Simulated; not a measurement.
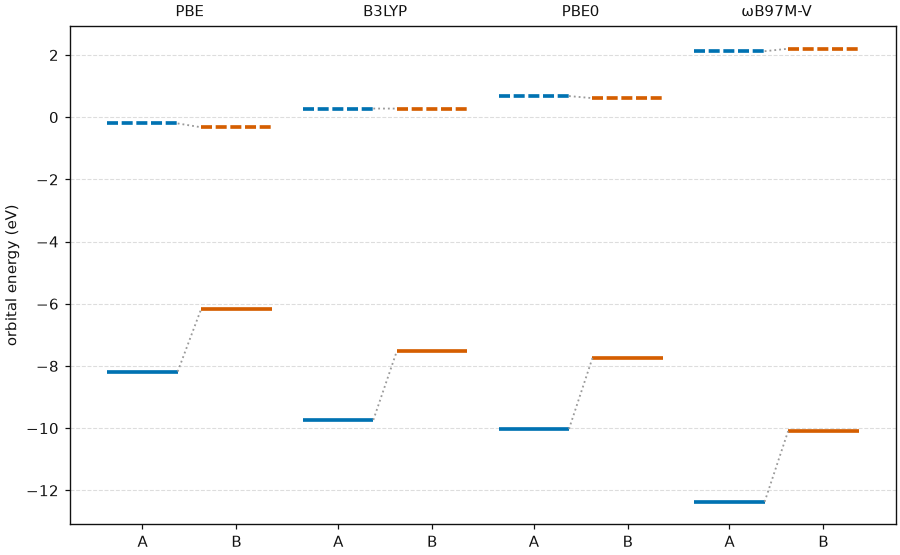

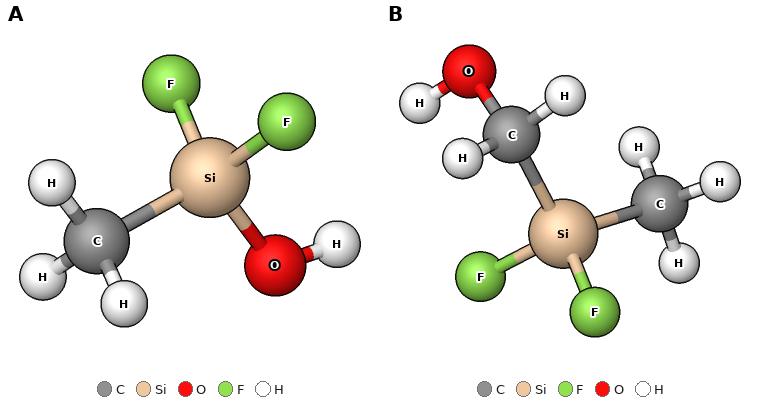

One change: A, CH₄F₂OSi (SMILES C[Si](O)(F)F), becomes B, C₂H₆F₂OSi (SMILES C[Si](F)(F)CO). OH on Si is replaced by CH₃O (bound through C). HOMO (solid) and LUMO (dashed) computed in def2-TZVPP at PBE0-D4/def2-TZVP geometries, both minima by their frequencies, gas phase. Empty levels above zero depend strongly on the basis.

> What does the change do to HOMO and LUMO?

PBE: the HOMO rises by 2.01 eV, the LUMO falls by 0.12 eV, and the separation goes from 7.98 to 5.84 eV. B3LYP: the HOMO rises by 2.21 eV, the LUMO hardly moves, and the separation goes from 10.01 to 7.80 eV. PBE0: the HOMO rises by 2.28 eV, the LUMO falls by 0.07 eV, and the separation goes from 10.70 to 8.35 eV. ωB97M-V: the HOMO rises by 2.27 eV, the LUMO rises by 0.08 eV, and the separation goes from 14.49 to 12.30 eV.

> Do the functionals agree on the effect?

Not on every direction; the HOMO shift lies between 2.01 and 2.28 eV and the LUMO shift between −0.12 and 0.08 eV, while the separations themselves differ by up to 6.5 eV between functionals.

Note: one conformer of each flexible molecule.
